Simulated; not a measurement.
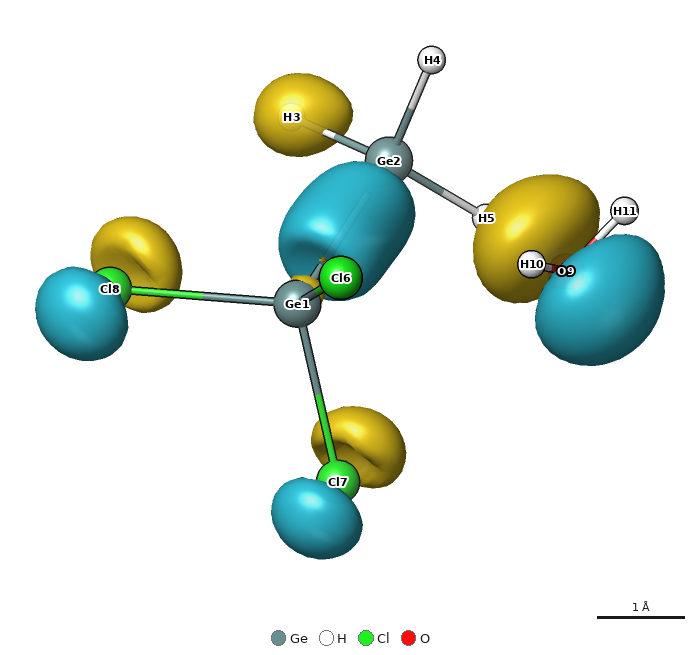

Figure. Cl3Ge2H3···H2O. The HOMO at ±0.15 Å⁻³ᐟ² (yellow and cyan are the two phases), seen at an oblique angle.

Level of theory: RKS PBE/def2-SVP.

Input

```
crystal:
  periodic: [false, false, false]
  atoms:
    - { symbol: Ge, position_ang: [-0.227642, -0.142336, 0.129887] }
    - { symbol: Ge, position_ang: [-0.194927, -0.040807, 2.53818] }
    - { symbol: H, position_ang: [-1.204362, -1.091918, 3.074151] }
    - { symbol: H, position_ang: [1.22665, -0.424954, 3.02122] }
    - { symbol: H, position_ang: [-0.594517, 1.371499, 3.01764] }
    - { symbol: Cl, position_ang: [1.792034, -0.426915, -0.713121] }
    - { symbol: Cl, position_ang: [-1.143786, 1.545511, -0.876625] }
    - { symbol: Cl, position_ang: [-1.329252, -1.910143, -0.533564] }
    - { symbol: O, position_ang: [1.516797, 1.973832, 1.27326] }
    - { symbol: H, position_ang: [2.206039, 1.40985, 0.863282] }
    - { symbol: H, position_ang: [1.716566, 1.923182, 2.24029] }
basis:
  gaussian: { orbitals: def2-SVP }
hamiltonian:
  xc: pbe
relax:
  f_tol: 0.03
  max_steps: 50
output:
  orbitals: {}
```

Command:

```sh
dft run input.yaml --threads 4 --pin off --max-ram 5120MiB --backend cpu --events-out ev --progress --plain --runs-dir out
```

The fields are those of the run's last geometry, not of the input's.

**Describe this orbital and give its energy.**

By Hirshfeld shares it lies mainly on O9 (about 50 %), Cl8 (about 10 %), Ge2 (about 10 %), Cl7 (about 10 %) and Ge1 (about 10 %). Its energy is −7.03 eV.

Timing: the PBE/def2-SVP relaxation behind this (11 atoms in its input) took 8.8 s on 4 threads of AMD EPYC 9R45 (Zen 5), with a peak memory of 0.29 GiB. The host was shared with other jobs. The program was a development build.
